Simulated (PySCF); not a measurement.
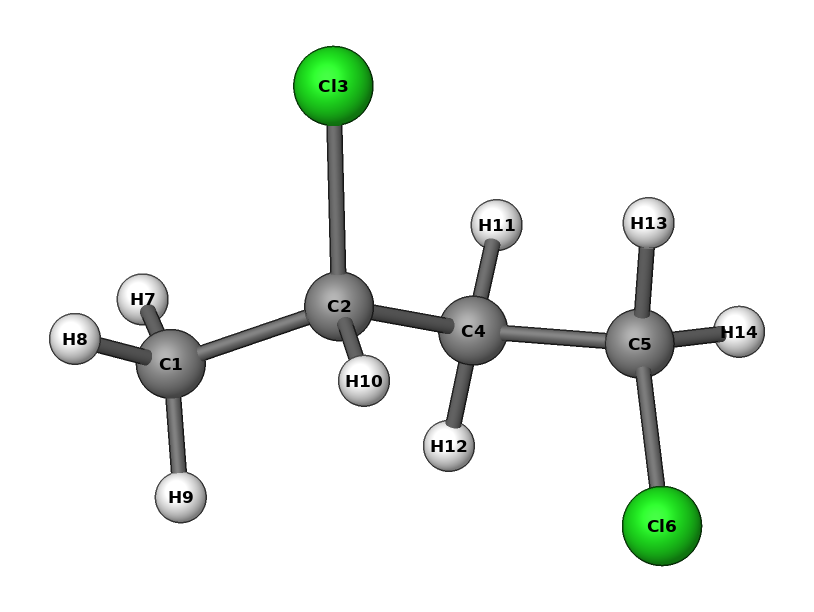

The questions are on isotropic NMR shieldings of the C atoms. Geometry: a frame of a GFN2-xTB molecular-dynamics simulation, not a minimum. Level of theory: GIAO PBE0/pcSseg-1 NMR shielding, non-relativistic, gas phase (PySCF 2.14.0).

Which C atom is the most shielded (lowest chemical shift)?

C1 (156.5 ppm).

Which C atom is the least shielded (highest chemical shift)?

C2 (117.7 ppm).

How wide is the range of C shifts?

38.8 ppm.

Give the isotropic NMR shieldings of the C atoms atom by atom.

```csv
atom,σ (ppm)
C1,156.5
C2,117.7
C4,135.9
C5,130.9
```

The PBE0/pcSseg-1 NMR shielding run behind this (14 atoms in its input) took 43 s on one thread (processor not recorded).
